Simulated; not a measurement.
# ZrPbO3 (model cell, started as cubic perovskite with Zr in the octahedra): following an unstable mode

Wanted: the energy along a soft mode of ZrPbO3 (model cell, started as cubic perovskite with Zr in the octahedra) and the structure at the end.

Calculated with an electronic-structure code; DFT PBEsol, scalar-relativistic, plane waves, PAW; PAW set soft_1.

## 1. The starting structure

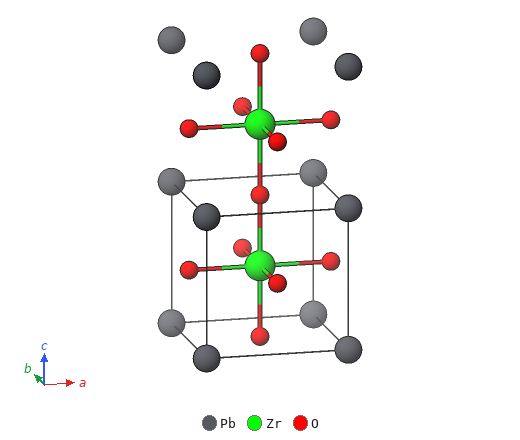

The cell as given, slightly off an axis (lead dark grey, zirconium green, oxygen red). 1×1×2 cells are drawn. Some periodic images of atoms are drawn too.

## 2. Response at finite wavevector

The cell comes from relaxations at this level that are not shown. Stability and thermal properties need the whole zone. Linear response on a 2×2×2 q mesh gives force constants as far as a supercell of that size would, and the tensors from the zone-centre run are typed in so that the long-range dipole term is interpolated apart.

Contents of input.yaml:

```yaml
crystal:
  lattice:
    - [4.1411122054, 0.0, 0.0]
    - [0.0, 4.1411122054, 0.0]
    - [0.0, 0.0, 4.1411122054]
  atoms:
    - { symbol: Pb, position: [0.0, 0.0, 0.0] }
    - { symbol: Zr, position: [0.5, 0.5, 0.5] }
    - { symbol: O, position: [0.5, 0.5, 0.0] }
    - { symbol: O, position: [0.5, 0.0, 0.5] }
    - { symbol: O, position: [0.0, 0.5, 0.5] }
kpoints:
  mp_grid: { grid: [12, 12, 12] }
hamiltonian:
  xc: pbesol
  pseudopotentials: { kind: paw, paw: { folder: soft_1 }, xc_functional: pbe }
scf:
  occupations: { method: fixed }
output:
  eigenvalues: true
phonons:
  method: dfpt
  qmesh: [2, 2, 2]
  temperatures: { t_max: 1000, t_step: 50 }
  qpath:
    path:
      - [[0.0, 0.0, 0.0], [0.0, 0.5, 0.0], [0.5, 0.5, 0.0], [0.0, 0.0, 0.0], [0.5, 0.5, 0.5], [0.0, 0.5, 0.0]]
      - [[0.5, 0.5, 0.5], [0.5, 0.5, 0.0]]
    npoints: 10
  non_analytic_term:
    high_frequency_dielectric_tensor: [[6.951, 0.0, 0.0], [0.0, 6.951, 0.0], [0.0, 0.0, 6.951]]
    born_effective_charges:
      - { species: Pb, tensor: [[3.9139, 0.0, 0.0], [0.0, 3.9139, 0.0], [0.0, 0.0, 3.9139]] }
      - { species: Zr, tensor: [[5.9277, 0.0, 0.0], [0.0, 5.9277, 0.0], [0.0, 0.0, 5.9277]] }
      - { species: O, tensor: [[-2.4705, 0.0, 0.0], [0.0, -2.4705, 0.0], [0.0, 0.0, -4.9006]] }
      - { species: O, tensor: [[-2.4705, 0.0, 0.0], [0.0, -4.9006, 0.0], [0.0, 0.0, -2.4705]] }
      - { species: O, tensor: [[-4.9006, 0.0, 0.0], [0.0, -2.4705, 0.0], [0.0, 0.0, -2.4705]] }
    source: "zone-centre run at this cell"
```

The run is started by

```console
$ dft run input.yaml --threads 8 --pin off --max-ram 16384MiB --backend cpu --events-out ev --progress --plain --runs-dir out
```

Numbers of over 12 decimals in the logs are rounded to 6 here.

What it wrote:

```text
Engine: dft, aarch64-unknown-linux-gnu
Pseudopotentials: kind: paw
Pseudopotential: Pb, paw, valence charge 14, recommended cutoff 420 eV (normal), soft_1/Pb.paw
Pseudopotential: Zr, paw, valence charge 12, recommended cutoff 420 eV (normal), soft_1/Zr.paw
Pseudopotential: O, paw, valence charge 6, recommended cutoff 420 eV (normal), soft_1/O.paw
Functional definition: PBEsol
  exchange = pbesol_x
  correlation = pbesol_c
Crystal: 5 atoms, lattice volume = 71.015 Å³
Basis set: ecut = 420 eV, 1357 PW (Γ), exchange–correlation on 60×60×60 points (8 copies of the dense FFT grid, shifted against one another)
Bands: 27, of which v1, the nominal top of the filled ones, is band 22 counted from 1 (21 counted from 0)
Symmetry: 48 space group operations
k-points: 84 of 1728
Non-local potential: Pb, projectors of the file, l = 0: 2, l = 1: 2, l = 2: 2, l = 3: 1
Non-local potential: Zr, projectors of the file, l = 0: 3, l = 1: 2, l = 2: 2, l = 3: 1
Non-local potential: O, projectors of the file, l = 0: 2, l = 1: 2, l = 2: 1
PAW form: soft (Blöchl's): semilocal exchange-correlation on the pseudo side does not see the compensation charge
PAW frozen core: Pb, regenerated for the run's functional, and the local potential with it (the file was generated under x = pbe(κ = 0.804, μ = 0.219515), c = pbe(β = 0.066725))
PAW frozen core: Zr, regenerated for the run's functional, and the local potential with it (the file was generated under x = pbe(κ = 0.804, μ = 0.219515), c = pbe(β = 0.066725))
PAW frozen core: O, regenerated for the run's functional, and the local potential with it (the file was generated under x = pbe(κ = 0.804, μ = 0.219515), c = pbe(β = 0.066725))
PAW one-centre angular grid: Pb, 590 points (default); XC on 64 Gauss nodes
PAW one-centre angular grid: Zr, 590 points (default); XC on 64 Gauss nodes
PAW one-centre angular grid: O, 110 points (default); XC on 64 Gauss nodes
Initial density: superposition of atomic densities (chi_scale 0.1, normalization cell, long waves kept (reshape's long-wave potential 0.00 eV rms))
Initial wavefunctions: pseudopotential atomic-orbital guess
Functional: x = pbesol(κ = 0.804, μ = 0.123457), c = pbesol(β = 0.046)
SCF iter   1: F=—  HF=-17574.414786 eV  |F-HF|=—  |Δ(HF+E_count)|=         —  Δρ=5.49e-2  dr2=3.89e0  ethr=3.10e-3  ⟨swp⟩=4.5  Hψ=8861  notcnv=0  defer=202
preconditioner: auto → Resta (q_TF=auto, 2.519 Å⁻¹)  ε∞=4.4  [insulator: Δε(μ)=2.444 eV  Ē_g=15.576 eV  n_scr=18 (ndim 8)  ℏωp=28.6 eV  f_vac=0.000  ε∞_Penn≈4.4]
SCF iter   2: F=—  HF=-17573.481029 eV  |F-HF|=—  |Δ(HF+E_count)|=   9.34e-1  Δρ=3.20e-2  dr2=1.16e0  ethr=3.10e-3  ⟨swp⟩=3.0  Hψ=4295  notcnv=0  defer=179
SCF iter   3: F=—  HF=-17573.111520 eV  |F-HF|=—  |Δ(HF+E_count)|=   3.70e-1  Δρ=1.50e-2  dr2=1.77e-1  ethr=2.64e-3  ⟨swp⟩=3.2  Hψ=4337  notcnv=0  defer=197
SCF iter   4: F=—  HF=-17573.072233 eV  |F-HF|=—  |Δ(HF+E_count)|=   3.93e-2  Δρ=4.62e-3  dr2=8.97e-3  ethr=4.03e-4  ⟨swp⟩=2.8  Hψ=3841  notcnv=0  defer=238
SCF iter   5: F=—  HF=-17573.071598 eV  |F-HF|=—  |Δ(HF+E_count)|=   6.35e-4  Δρ=7.39e-4  dr2=3.99e-4  ethr=2.04e-5  ⟨swp⟩=2.0  Hψ=3450  notcnv=0  defer=242
SCF iter   6: F=—  HF=-17573.071728 eV  |F-HF|=—  |Δ(HF+E_count)|=   1.30e-4  Δρ=1.66e-4  dr2=1.93e-5  ethr=9.07e-7  ⟨swp⟩=3.3  Hψ=4263  notcnv=0  defer=240
SCF iter   7: F=—  HF=-17573.071729 eV  |F-HF|=—  |Δ(HF+E_count)|=   8.21e-7  Δρ=4.06e-5  dr2=1.28e-6  ethr=4.38e-8  ⟨swp⟩=2.1  Hψ=3137  notcnv=0  defer=197
SCF iter   8: F=—  HF=-17573.071731 eV  |F-HF|=—  |Δ(HF+E_count)|=   2.46e-6  Δρ=5.46e-6  dr2=2.31e-8  ethr=2.92e-9  ⟨swp⟩=2.0  Hψ=3018  notcnv=0  defer=95
SCF iter   9: F=—  HF=-17573.071731 eV  |F-HF|=—  |Δ(HF+E_count)|=   1.41e-8  Δρ=1.28e-6  dr2=1.19e-9  ethr=5.24e-11  ⟨swp⟩=2.1  Hψ=3459  notcnv=0  defer=95
SCF iter  10: F=—  HF=-17573.071731 eV  |F-HF|=—  |Δ(HF+E_count)|=  4.47e-10  Δρ=1.38e-7  dr2=1.11e-11  ethr=2.70e-12  ⟨swp⟩=2.0  Hψ=3257  notcnv=0  defer=95
SCF iter  11: F=-17573.071731 eV  HF=-17573.071731 eV  |F-HF|=3.64e-12  |Δ(HF+E_count)|=  7.28e-12  Δρ=2.18e-8  dr2=1.84e-13  ethr=1.00e-12  ⟨swp⟩=11.3  Hψ=12652  notcnv=0
SCF 1 converged in 11 iterations: F = -17573.071731 eV  dr2 = 1.84e-13
  greatest PAW one-centre occupation: 0.997 electrons in one spin orbital (limit 2), on the Zr atom at site 1 (counted from 0), in its partial waves of l = 0
NSCF: frozen V_eff on 84 k-points
NSCF: frozen V_eff on 343 k-points
DFPT response loops at q = (0, 0, 0) (fractional): preconditioner auto → none (the input reference at scf.mixing.eps_inf says where Resta's filter doesn't serve); β = 0.50; Broyden in place of MSR1
NSCF: frozen V_eff on 686 k-points
DFPT response loops at q = (0, 0, -0.5) (fractional): preconditioner auto → Resta (q_TF=auto, 2.519 Å⁻¹)  ε∞=5.1 (no band partly filled); β = 1.00, the filter's whole step (`scf.mixing.beta` (0.50) is not read by the response loops at its default; to damp them type it under 1.00, their step now; it binds the ground state too); Broyden in place of MSR1
NSCF: frozen V_eff on 686 k-points
DFPT response loops at q = (0, -0.5, -0.5) (fractional): mixed as the last ones told, above
NSCF: frozen V_eff on 686 k-points
DFPT response loops at q = (-0.5, -0.5, -0.5) (fractional): mixed as the last ones told, above
SCF converged after 11 iterations
Free energy (F): -17573.071731 eV
Harris-Foulkes:  -17573.071731 eV  (|F-HF|=3.64e-12)
Internal energy: -17573.071731 eV  (E = F + TS)
E sigma→0 (E₀):  -17573.071731 eV
Fermi energy:    9.665048 eV
--- Per-component energies (eV) ---
  E_band       = -118.107792
  E_kinetic    = 1111.897534
  E_local      = -2420.874851  (includes V_loc(G=0)·N_el)
  E_nonlocal   = 538.296815
  E_hartree    = 867.556448
  E_xc         = -572.604970
  E_vxc        = -595.721781  (∫ρ·V_xc dr)
  E_paw        = -13617.972314  (= ΣΔE_a)
  E_vpaw       = -486.820727  (= ΣTr[D̂ρ^β])
  E_aug_tail   = 0.002322  (compensation charges beyond the density's cutoff)
  E_ewald      = -3479.706471
  E_core_change = 0.333755  (= ΣΔE_core)
  E_smearing   = -0.000000  (= −TS)
  E_closure    = 0.000000  (closes the sum)
  Σ components = -17573.071731   (vs F -17573.071731, Δ=0.00e0)
--- Band table (eV; the first three rows and the last of 84) ---
  k-point 0: bands = [... 18 lower, 8.6315, 9.2831, 9.2831, 9.2831, 13.3660, 13.3660, 13.3660, 16.1539, ... 1 higher]
  k-point 1: bands = [... 18 lower, 8.6141, 9.0764, 9.2672, 9.2672, 13.3690, 13.5115, 13.5115, 15.7179, ... 1 higher]
  k-point 2: bands = [... 18 lower, 8.5667, 8.6743, 9.2416, 9.2416, 13.3772, 13.8871, 13.8871, 14.8380, ... 1 higher]
  k-point 83: bands = [... 18 lower, 6.1212, 9.6395, 9.6395, 9.6395, 15.3551, 15.3551, 15.3551, 16.9524, ... 1 higher]
--- Phonons (Γ-DFPT): 4 representative perturbations + reference (Σ response iterations 13) ---
  ASR residual: 6.103e-5 → 0.000e0 eV/Å²; symmetrization residual: 2.808e-6 eV/Å²
  ASR residual per site (eV/Å²): 1.45e-6 6.10e-5 1.78e-5 1.78e-5 1.78e-5
  Γ frequencies (cm⁻¹): -134.27 -134.27 -134.27 0.00 0.00 0.00 70.40 70.40 70.40 153.94 153.94 153.94 548.92 548.92 548.92
--- Phonons (arbitrary-q DFPT): 4 irreducible q on the 2×2×2 mesh ---
  q = [0.0000, 0.0000, 0.0000] (star 1, of the zone-centre solve; hermiticity 3.60e-7, symmetrization 1.33e-12): -134.27 -134.27 -134.27 0.00 0.00 0.00 70.40 70.40 70.40 153.94 153.94 153.94 548.92 548.92 548.92
  q = [0.0000, 0.0000, -0.5000] (star 3, 9 solved perturbations in 2646 linear systems a pass and spin channel, the states on 343 of 1728 k-point pairs; hermiticity 1.98e-7, symmetrization 1.38e-13): -54.79 -54.79 53.57 53.57 90.47 129.55 139.42 139.42 194.84 194.84 206.18 379.12 543.69 543.69 748.35
  q = [0.0000, -0.5000, -0.5000] (star 3, 9 solved perturbations in 2646 linear systems a pass and spin channel, the states on 343 of 1728 k-point pairs; hermiticity 1.69e-7, symmetrization 3.07e-14): -176.81 -89.62 -89.62 -15.83 117.08 142.43 142.43 212.01 212.01 308.38 308.38 352.23 537.17 601.83 803.56
  q = [-0.5000, -0.5000, -0.5000] (star 1, 4 solved perturbations in 931 linear systems a pass and spin channel, the states on 343 of 1728 k-point pairs; hermiticity 1.39e-7, symmetrization 7.26e-13): -182.42 -182.42 -182.42 -52.05 -52.05 -52.05 294.98 294.98 294.98 297.36 297.36 297.36 591.70 591.70 834.01
  sum rule: each row above includes the acoustic sum rule's correction from the zone centre's row sums; it moved no ω² by more than (0.55 cm⁻¹)²
  mesh force constants: q→R imaginary residual 1.23e-17; ASR residual 6.103e-5 → 0.000e0 eV/Å²; symmetrization residual 1.599e-14 eV/Å²
  interpolated dispersion: 63 rows × 15 modes
  density of states and harmonic sums: on the 16×16×16 q-mesh, interpolated from the force constants of a 2×2×2 supercell (with the dipole–dipole term of supplied tensors)
  largest difference from the sums on the solved wave vectors: F 1.69e-2 eV, S 2.55e-5 and C_V 6.27e-6 eV/K
  zero-point energy: 0.215768 eV/cell   skipped modes (ω ≤ 0): 616, of them read as no rigid motion or as one in doubt: 613 (3.728e0 modes/cell left out, lowest -182.42 cm⁻¹)   left out of the sums: 2.49e-1 of the cell's modes: C_V's classical limit lies that fraction below 3 k_B per atom; for a crystal, a wire or a layer, F and S can be off by more, and a phonons.interpolated_qmesh denser along its periods is the remedy for the sampling
```

Wall time 2.7 min (8 threads of Arm Neoverse V2, shared host); peak memory 1.8 GiB; 20 min of CPU time.

In the SCF lines HF is the Harris–Foulkes energy and dr2 the Hartree energy of the density residual, in eV; the loop may stop once dr2 is under the threshold and the program's other checks hold. Hψ counts applications of the Hamiltonian.

Numbers from this step:

```yaml
gap_on_the_k_mesh: 2.340 eV
volume_per_atom: 14.20 Å³
sum_rule_residual_before_enforcement: 6.10e-5 eV/Å²
lowest_frequency_on_the_path: -182.4 cm⁻¹
point_group: m-3m
highest_frequency_on_the_path_or_at_a_solved_wavevector: 834.0 cm⁻¹
highest_optical_mode_at_the_zone_centre_no_lo_to_term: 548.9 cm⁻¹
lowest_optical_zone_centre_mode: -134.3 cm⁻¹
lowest_mode_on_the_q_mesh_acoustic_modes_at_gamma_apart: -182.4 cm⁻¹
```

Frequencies (cm⁻¹) solved at each irreducible wavevector; negative means imaginary. Frequencies by wavevector, by row:

```
q in reciprocal lattice units  star  mode 1  mode 2  mode 3  mode 4  mode 13  mode 14  mode 15
                        0 0 0     1  -134.3  -134.3  -134.3       0    548.9    548.9    548.9
                     0 0 -0.5     3   -54.8   -54.8    53.6    53.6    543.7    543.7    748.4
                  0 -0.5 -0.5     3  -176.8   -89.6   -89.6   -15.8    537.2    601.8    803.6
               -0.5 -0.5 -0.5     1  -182.4  -182.4  -182.4     -52    591.7    591.7      834
```

Interpolated from a 2×2×2 q mesh, rough between the solved points, with the LO-TO term (at Γ the limit along the path; where Γ stands inside the path, tables give the limit on arrival). Phonon branches along the path, in cm⁻¹:

```
    point  branch 1  branch 2  branch 3  branch 4  branch 12  branch 13  branch 14  branch 15
        Γ      -134      -134         0         0        323        549        549        684
        X       -55       -55        54        54        379        544        544        748
        M      -177       -90       -90       -16        352        537        602        804
        Γ      -134      -134         0         0        323        549        549        684
        R      -182      -182      -182       -52        297        592        592        834
        X       -55       -55        54        54        379        544        544        748
jump to R      -182      -182      -182       -52        297        592        592        834
        M      -177       -90       -90       -16        352        537        602        804
```

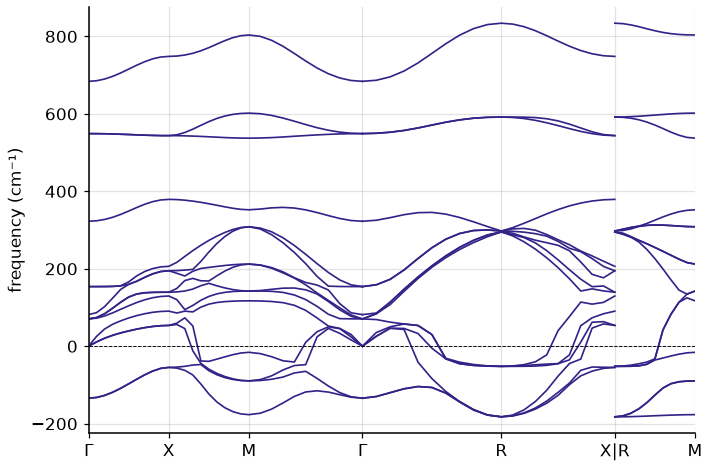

Phonon branches along the path.

Symmetry leaves 4 wavevectors to solve. The lowest mode among them, the acoustic zeros apart, lies at q = (-0.5, -0.5, -0.5) and is imaginary, 182.4i cm⁻¹, so the energy falls along it.

## 3. The mode frozen in, largest atomic shift 0 Å

The mode followed lies at q = (-0.5, -0.5, -0.5) with frequency 182.4i cm⁻¹ and is 3-fold degenerate, the softest among the wavevectors solved. At small amplitude the distorted cell has space group no. 167 by a symmetry search on the positions. The undistorted cell that holds it gives the zero of energy on the same k mesh.

System of this step: ZrPbO3 (model cell, started as cubic perovskite with Zr in the octahedra). The structure is cubic, space group Pm-3m (No. 221). The conventional cell has a = 4.141 Å, b = 4.141 Å, c = 4.141 Å, α = 90.00°, β = 90.00°, γ = 90.00°. Nearest to Pb lie 12 O at 2.93 Å. Nearest to Zr lie 6 O at 2.07 Å. Nearest to O lie 2 Zr at 2.07 Å. Farther neighbours and most contacts between anions are not listed.

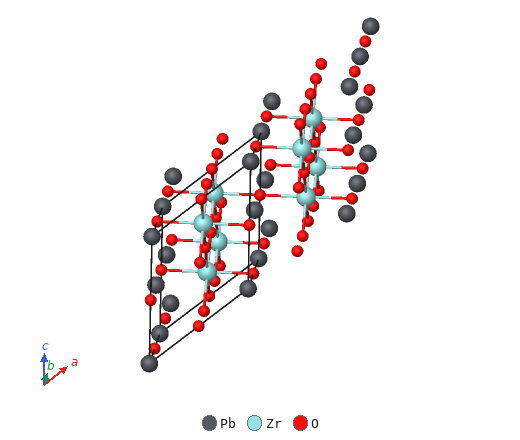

The cell of this step (lead dark grey, zirconium light teal, oxygen red). 2×2×1 cells are drawn. Some periodic images of atoms are drawn too.

Contents of input.yaml:

```yaml
crystal:
  lattice:
    - [4.1411122054, 4.1411122054, 0.0]
    - [4.1411122054, 0.0, 4.1411122054]
    - [4.1411122054, 0.0, -4.1411122054]
  atoms:
    - { symbol: Pb, position: [0.0, 0.0, 0.0] }
    - { symbol: Pb, position: [0.0, 0.5, 0.5] }
    - { symbol: Zr, position: [0.5, 0.25, 0.75] }
    - { symbol: Zr, position: [0.5, 0.75, 0.25] }
    - { symbol: O, position: [0.5, 0.0, 0.0] }
    - { symbol: O, position: [0.5, 0.5, 0.5] }
    - { symbol: O, position: [0.0, 0.5, 0.0] }
    - { symbol: O, position: [0.0, 0.0, 0.5] }
    - { symbol: O, position: [0.5, 0.0, 0.5] }
    - { symbol: O, position: [0.5, 0.5, 0.0] }
kpoints:
  mp_grid: { grid: [8, 8, 8] }
hamiltonian:
  xc: pbesol
  pseudopotentials: { kind: paw, paw: { folder: soft_1 }, xc_functional: pbe }
scf:
  occupations: { method: gaussian, width: 0.02 }
output:
  forces: true
  stress: true
  eigenvalues: true
```

What it wrote:

```text
[...]
Crystal: 10 atoms, lattice volume = 142.030 Å³
Basis set: ecut = 420 eV, 2733 PW (Γ), exchange–correlation on 80×80×80 points (8 copies of the dense FFT grid, shifted against one another)
Bands: 54, of which v1, the nominal top of the filled ones, is band 44 counted from 1 (43 counted from 0)
Symmetry: 96 space group operations
[...]
k-points: 29 of 512
[...]
k-point 0: bands = [... 40 lower, 9.2831, 9.6396, 9.6396, 9.6396, 13.3660, 13.3660, 13.3660, 15.3551, ... 4 higher]
  k-point 1: bands = [... 40 lower, 9.1813, 9.5784, 9.5784, 9.5967, 13.5039, 13.5422, 13.5422, 14.8993, ... 4 higher]
  k-point 2: bands = [... 40 lower, 8.9321, 9.4031, 9.4031, 9.4768, 13.7343, 13.9405, 13.9990, 13.9990, ... 4 higher]
  k-point 28: bands = [... 40 lower, 9.0149, 9.0149, 9.2543, 9.2543, 13.1180, 13.1180, 14.4412, 14.4412, ... 4 higher]
[key lines of the parts left out:]
SCF converged after 7 iterations
Free energy (F): -35146.143313 eV
Fermi energy:    10.834880 eV
P = ⅓ Tr σ = 0.0027 GPa (0.027 kbar)
```

Elapsed: 1.7 s, on 8 threads; peak memory 0.72 GiB; 12 s of CPU time.

This step gave:

```
pressure                         : 0.002734 GPa
energy from the undistorted cell : 0 meV/atom
```

At this level the gap is 2.34 eV on the k-mesh of the self-consistent run, which can miss the band edges.

## 4. The mode frozen in, largest atomic shift 0.32 Å

The atoms are moved along the unstable eigenvector, the largest shift by 0.32 Å, with the cell fixed.

input.yaml, the sections that differ from step 3:

```yaml
crystal:
  lattice:
    - [4.1411122054, 4.1411122054, 0.0]
    - [4.1411122054, 0.0, 4.1411122054]
    - [4.1411122054, 0.0, -4.1411122054]
  atoms:
    - { symbol: Pb, position: [0.0, 0.0, 0.0] }
    - { symbol: Pb, position: [0.0, 0.5, 0.5] }
    - { symbol: Zr, position: [0.5, 0.25, 0.75] }
    - { symbol: Zr, position: [0.5, 0.75, 0.25] }
    - { symbol: O, position: [0.4453590826, 0.0, 0.0] }
    - { symbol: O, position: [0.5546409174, 0.5, 0.5] }
    - { symbol: O, position: [0.0, 0.5546409174, 0.0] }
    - { symbol: O, position: [0.0, -0.0546409174, 0.5] }
    - { symbol: O, position: [0.4453590826, 0.0546409174, 0.5] }
    - { symbol: O, position: [0.5546409174, 0.4453590826, 0.0] }
# kpoints, hamiltonian, scf, output: as in step 3
```

What it wrote:

```text
[...]
Crystal: 10 atoms, lattice volume = 142.030 Å³
Basis set: ecut = 420 eV, 2733 PW (Γ), exchange–correlation on 80×80×80 points (8 copies of the dense FFT grid, shifted against one another)
Bands: 54, of which v1, the nominal top of the filled ones, is band 44 counted from 1 (43 counted from 0)
Symmetry: 12 space group operations
[...]
k-points: 65 of 512
[...]
k-point 0: bands = [... 40 lower, 9.1705, 9.3932, 9.3932, 9.4806, 13.2828, 13.2828, 13.3038, 15.5598, ... 4 higher]
  k-point 1: bands = [... 40 lower, 9.0532, 9.3642, 9.3642, 9.4859, 13.4235, 13.4449, 13.4450, 15.0739, ... 4 higher]
  k-point 2: bands = [... 40 lower, 9.1676, 9.2412, 9.2412, 9.4617, 13.5966, 13.8599, 13.8599, 14.0772, ... 4 higher]
  k-point 64: bands = [... 40 lower, 8.7705, 8.9690, 9.1463, 9.4642, 12.9589, 13.7284, 13.9630, 14.2669, ... 4 higher]
[key lines of the parts left out:]
SCF converged after 7 iterations
Free energy (F): -35146.517849 eV
Fermi energy:    11.197834 eV
P = ⅓ Tr σ = -2.1302 GPa (-21.302 kbar)
```

Wall time 3.4 s (8 threads); peak memory 0.85 GiB.

Numbers from this step:

```yaml
pressure: -2.130 GPa
gap_on_the_k_mesh: 2.648 eV
energy_from_the_undistorted_cell: -37.45 meV/atom
```

The energy, extrapolated to zero smearing, is -37.45 meV/atom against the undistorted cell.

The run ends at a pressure of -2.13 GPa, with forces up to 0.17 eV/Å.

(Part 1 of 3 ends here.)

[Logs are printed without paths, hosts, clocks, repeated set-up lines and the standing remarks that a program may print on its own settings, such as how far it seeks lower states.]

[Hosts, paths, dates, database ids (printed as entryN), source tags and the programs' standing remarks are cut or masked in the printed files.]
